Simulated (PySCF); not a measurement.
# Two runs on C$_{2}$H$_{2}$CuF

System: C$_{2}$H$_{2}$CuF.
Method of run A: RKS PBE-D4/def2-SVP (PySCF 2.14.0).

Text and figures count atoms from 1; the logs count them from 0 in places.

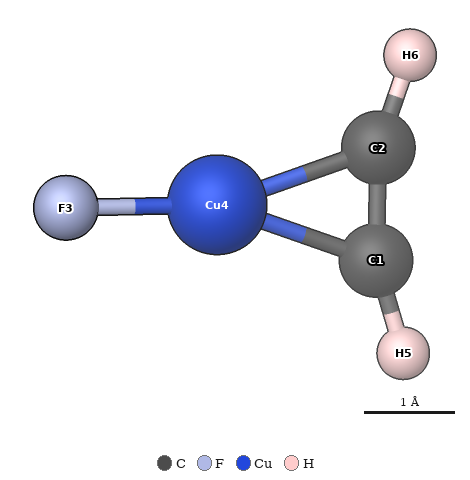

Figure 1. The structure (ball-and-stick view, seen at a tilt; atoms are numbered from 1 in the order of the input). Sticks mark near contacts. Bond lengths as drawn: Cu–F 1.75 Å, C–C 1.26 Å, C–Cu 1.96 to 1.97 Å and C–H 1.09 Å.

Input file, run A:
```python
import json, numpy as np
from pyscf import gto, scf, dft, mp, cc, lib
mol = gto.M(atom="""
C     -0.141089     1.765531    -0.366381
C      0.935915     1.348078    -0.865032
F     -0.278014    -1.710600     0.769810
Cu     0.060625    -0.129240     0.090369
H     -0.968775     2.417161    -0.083175
H      1.883721     1.320958    -1.404149
""", basis='def2-SVP', charge=0, spin=0, verbose=3, max_memory=7000)
def mean_field(mol):
    mf = dft.RKS(mol, xc='pbe').density_fit()
    mf.grids.level = 3
    mf.disp = "d4"
    mf.conv_tol = 1e-10; mf.chkfile = None; mf.max_cycle = 100
    return mf
last = {}
def solved(mol):
    mf = mean_field(mol); mf.kernel(last.get('dm'))
    if not mf.converged: mf = mf.newton().run(mf.mo_coeff, mf.mo_occ).undo_soscf()
    assert mf.converged
    last['dm'] = mf.make_rdm1()
    return mf
out = {}
def energy(mol, gradient=False):
    mf = out['mf'] = solved(mol)
    e = mf.e_tot
    out.update(e=e, ref=mf.e_tot)
    if not gradient: return e
    return e, mf.nuc_grad_method().kernel()
from pyscf.geomopt import as_pyscf_method, geometric_solver
def step(mol):
    mol.verbose = 0; e, g = energy(mol, True)
    print('step  E = %.8f Eh   largest gradient = %.2e Eh/bohr' % (e, abs(g).max()), flush=True); out.setdefault('path', []).append(e)
    return e, g
done, mol = geometric_solver.kernel(as_pyscf_method(mol, step), maxsteps=150, convergence_gmax=3.9e-05, convergence_grms=2.6e-05, convergence_dmax=0.002, convergence_drms=1.3e-03, convergence_energy=1e-06, logIni='quiet.ini')
assert done
print('relaxation converged; final geometry (angstrom):')
print(mol.tostring('raw'))
mol.verbose = 3
print('Total energy: %.8f Eh' % energy(mol))
mf = out.pop('mf')
out['dipole'] = mf.dip_moment(unit='Debye').tolist()
out['x'] = mol.atom_coords(unit='angstrom').tolist()
json.dump(out, open('result.json', 'w'))
```

Launched with:
```bash
OMP_NUM_THREADS=4 python input.py
```

Hardware: 4 threads of Intel Xeon @ 2.50GHz (Skylake/Cascade Lake), 189 GiB of memory available, shared host.

Output (run A):
```
step  E = -1816.92667410 Eh   largest gradient = 3.06e-04 Eh/bohr
step  E = -1816.92667768 Eh   largest gradient = 2.28e-04 Eh/bohr
step  E = -1816.92667467 Eh   largest gradient = 1.19e-03 Eh/bohr
step  E = -1816.92668308 Eh   largest gradient = 9.47e-04 Eh/bohr
step  E = -1816.92668746 Eh   largest gradient = 7.99e-04 Eh/bohr
step  E = -1816.92670658 Eh   largest gradient = 5.14e-04 Eh/bohr
step  E = -1816.92670845 Eh   largest gradient = 2.40e-04 Eh/bohr
step  E = -1816.92670927 Eh   largest gradient = 1.88e-04 Eh/bohr
step  E = -1816.92671051 Eh   largest gradient = 1.56e-04 Eh/bohr
step  E = -1816.92671087 Eh   largest gradient = 1.40e-04 Eh/bohr
step  E = -1816.92671110 Eh   largest gradient = 1.27e-04 Eh/bohr
step  E = -1816.92671125 Eh   largest gradient = 1.19e-04 Eh/bohr
step  E = -1816.92671144 Eh   largest gradient = 8.77e-05 Eh/bohr
step  E = -1816.92671156 Eh   largest gradient = 1.02e-04 Eh/bohr
step  E = -1816.92671164 Eh   largest gradient = 1.06e-04 Eh/bohr
step  E = -1816.92671167 Eh   largest gradient = 8.41e-05 Eh/bohr
step  E = -1816.92671171 Eh   largest gradient = 7.35e-05 Eh/bohr
relaxation converged; final geometry (angstrom):
C          -0.11745989        1.81700754       -0.36032713
C           0.94717907        1.33216259       -0.82254510
F          -0.31577948       -1.56527399        1.03516720
Cu          0.04107160       -0.04130498        0.24568528
H          -0.92740364        2.51042576       -0.13128230
H           1.89267250        1.22653725       -1.35559610
converged SCF energy = -1816.92671170875
Total energy: -1816.92671171 Eh
Dipole moment(X, Y, Z, Debye):  0.99013,  4.24282, -2.19769
```

For run B the input was changed thus:
```diff
-C     -0.141089     1.765531    -0.366381
-C      0.935915     1.348078    -0.865032
-F     -0.278014    -1.710600     0.769810
-Cu     0.060625    -0.129240     0.090369
-H     -0.968775     2.417161    -0.083175
-H      1.883721     1.320958    -1.404149
+C     -0.148620     1.765980    -0.373940
+C      0.899980     1.341640    -0.855770
+F     -0.178380    -1.754630     0.555850
+Cu    -0.103020    -0.120810     0.089370
+H     -0.924220     2.441580    -0.111430
+H      1.828120     1.217170    -1.346820
-done, mol = geometric_solver.kernel(as_pyscf_method(mol, step), maxsteps=150, convergence_gmax=3.9e-05, convergence_grms=2.6e-05, convergence_dmax=0.002, convergence_drms=1.3e-03, convergence_energy=1e-06, logIni='quiet.ini')
+done, mol = geometric_solver.kernel(as_pyscf_method(mol, step), maxsteps=200, convergence_gmax=5.8e-04, convergence_grms=3.9e-04, convergence_dmax=0.03, convergence_drms=2.0e-02, convergence_energy=0.0001, logIni='quiet.ini')
```

Predict how the results change.

With the same method and basis, run B lies 0.02 kcal/mol higher.

Output (run B):
```
step  E = -1816.92112002 Eh   largest gradient = 2.65e-02 Eh/bohr
step  E = -1816.92551609 Eh   largest gradient = 7.32e-03 Eh/bohr
step  E = -1816.92595038 Eh   largest gradient = 4.73e-03 Eh/bohr
step  E = -1816.92623243 Eh   largest gradient = 3.81e-03 Eh/bohr
step  E = -1816.92636246 Eh   largest gradient = 3.81e-03 Eh/bohr
step  E = -1816.92651153 Eh   largest gradient = 1.46e-03 Eh/bohr
step  E = -1816.92659343 Eh   largest gradient = 1.17e-03 Eh/bohr
step  E = -1816.92665188 Eh   largest gradient = 1.34e-03 Eh/bohr
step  E = -1816.92666933 Eh   largest gradient = 7.38e-04 Eh/bohr
step  E = -1816.92667410 Eh   largest gradient = 3.07e-04 Eh/bohr
relaxation converged; final geometry (angstrom):
C          -0.14108862        1.76553054       -0.36638131
C           0.93591543        1.34807750       -0.86503211
F          -0.27801380       -1.71060020        0.76981029
Cu          0.06062537       -0.12923962        0.09036872
H          -0.96877525        2.41716099       -0.08317453
H           1.88372106        1.32095827       -1.40414884
converged SCF energy = -1816.92667410109
Total energy: -1816.92667410 Eh
Dipole moment(X, Y, Z, Debye):  0.92377,  4.41473, -1.87849
```

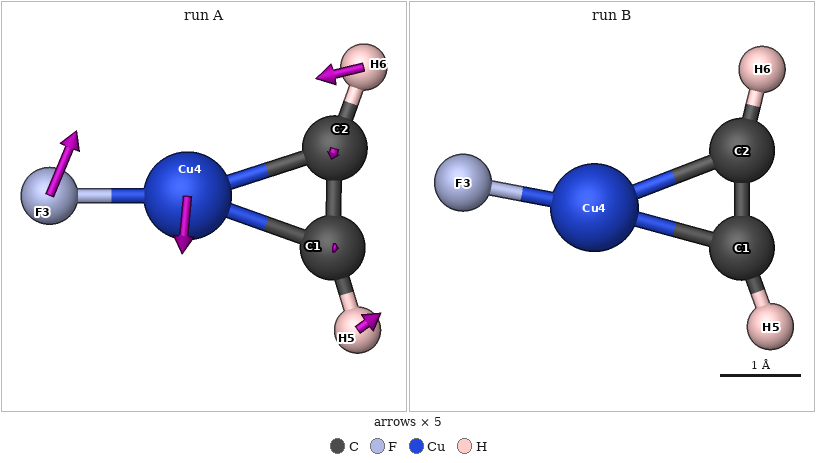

Figure 2. The two input geometries at one scale (ball-and-stick view, seen on its broad side). The pink arrows on the first give the shifts of the atoms after the best rigid fit, magnified 5 times. The atom that moves furthest after the best rigid fit is F3 (0.18 Å). Largest moves by element: F 0.18 Å, Cu 0.15 Å, H 0.13 Å, C 0.03 Å. Among the contacts that change: F3–Cu4 1.754 → 1.701 Å, C2–Cu4 1.965 → 2.009 Å, C1–H5 1.091 → 1.062 Å, C1–C2 1.258 → 1.230 Å.

The two runs side by side:

```csv
quantity,run A,run B
outcome,converged,converged
total energy (hartree),−1816.926712,−1816.926674
```
